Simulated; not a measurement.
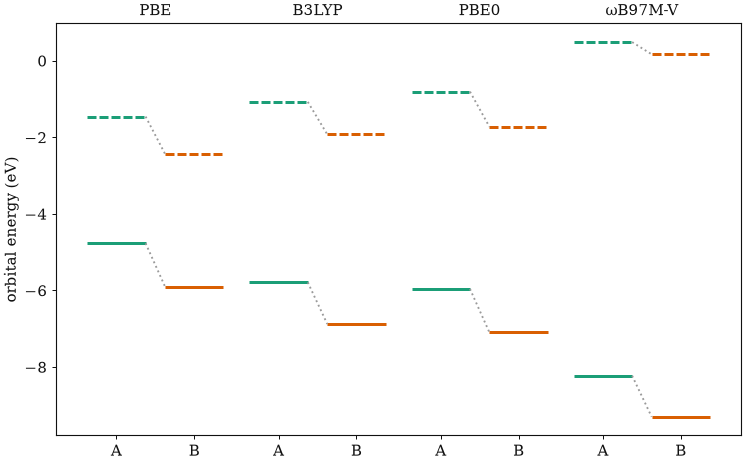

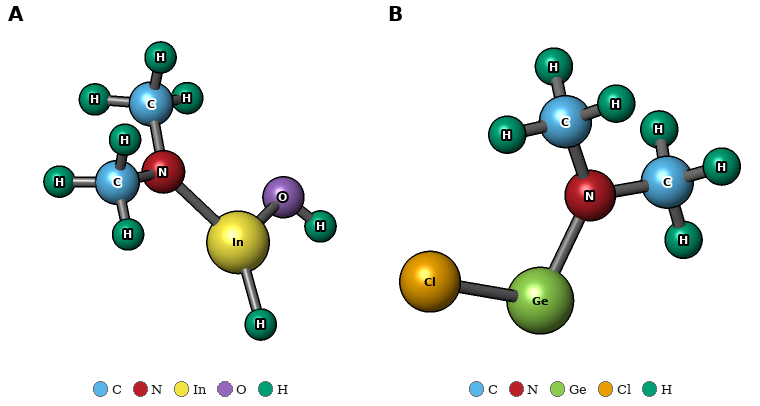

One change: A, C₂H₈InNO (SMILES C[N](C)[InH][OH]), becomes B, C₂H₆ClGeN (SMILES C[N](C)[Ge][Cl]). InH₂O (bound through In) on N is replaced by GeCl (bound through Ge). HOMO (solid) and LUMO (dashed) computed in def2-TZVPP at PBE0-D4/def2-TZVP geometries, both minima by their frequencies, gas phase. Empty levels above zero depend strongly on the basis.

> What does the change do to HOMO and LUMO?

PBE: the HOMO falls by 1.13 eV, the LUMO falls by 0.98 eV, and the separation goes from 3.31 to 3.47 eV. B3LYP: the HOMO falls by 1.09 eV, the LUMO falls by 0.85 eV, and the separation goes from 4.71 to 4.95 eV. PBE0: the HOMO falls by 1.14 eV, the LUMO falls by 0.92 eV, and the separation goes from 5.15 to 5.37 eV. ωB97M-V: the HOMO falls by 1.07 eV, the LUMO falls by 0.32 eV, and the separation goes from 8.72 to 9.47 eV.

> Do the functionals agree on the effect?

They agree on the direction for both levels; the HOMO shift lies between −1.14 and −1.07 eV and the LUMO shift between −0.98 and −0.32 eV, while the separations themselves differ by up to 6.0 eV between functionals.

Caveats: core potentials past krypton; spin-orbit coupling is left out, and with In it can shift these values; one conformer of each flexible molecule.
